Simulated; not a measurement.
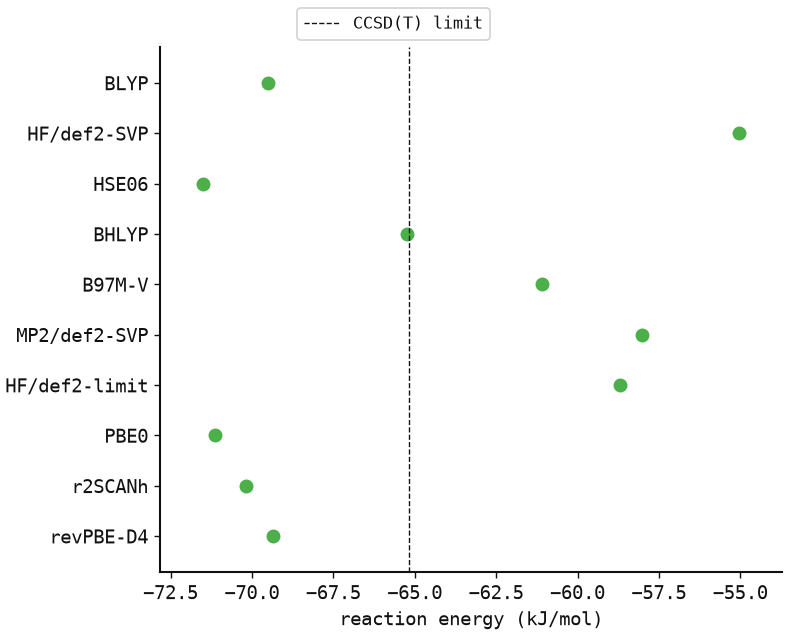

Electronic reaction energy of SiAsNH₆ ([SiH3]N[AsH2]) + CH₄Se (C[SeH]) → CH₅AsSe (C[Se][AsH2]) + SiNH₅ (N[SiH3]) (SMILES in brackets) at several levels (functionals in def2-TZVPP unless a basis is named), isolated molecules at PBE0-D4 triple-zeta geometries, minima by their frequencies, no zero-point or thermal terms. The line is frozen-core CCSD(T) at the basis limit (MP2 extrapolated from triple and quadruple zeta, plus CCSD(T) less MP2 in a smaller set). No dispersion term is added to BLYP, HSE06, BHLYP, PBE0 and r2SCANh. The distance of HF/def2-SVP and MP2/def2-SVP to the limit includes basis error. The limit lies 5.9 kJ/mol from CCSD(T)/def2-TZVPP, so the line itself is uncertain by a part of that.

Question: What do zero-point energy and temperature add?

Answer: Zero-point change 6.8 kJ/mol; at 298.15 K and 1 bar the CCSD(T) limit plus thermal terms gives an enthalpy of reaction of −57.7 and a free energy of −58.9 kJ/mol (harmonic PBE0-D4 modes, ideal gas).

Question: Give the values.

Answer:
```tsv
level	kJ/mol	less CCSD(T) limit
BLYP	−69.5	−4.3
HF/def2-SVP	−55.0	10.1
HSE06	−71.5	−6.3
BHLYP	−65.2	−0.1
B97M-V	−61.1	4.1
MP2/def2-SVP	−58.0	7.2
HF/def2-limit	−58.7	6.5
PBE0	−71.1	−6.0
r2SCANh	−70.2	−5.0
revPBE-D4	−69.4	−4.2
CCSD(T) limit	−65.2	0.0
```

Known limits of this run: no scalar relativity up to krypton; outer-core shells are correlated without core-valence functions, which makes the correlated values less sure.
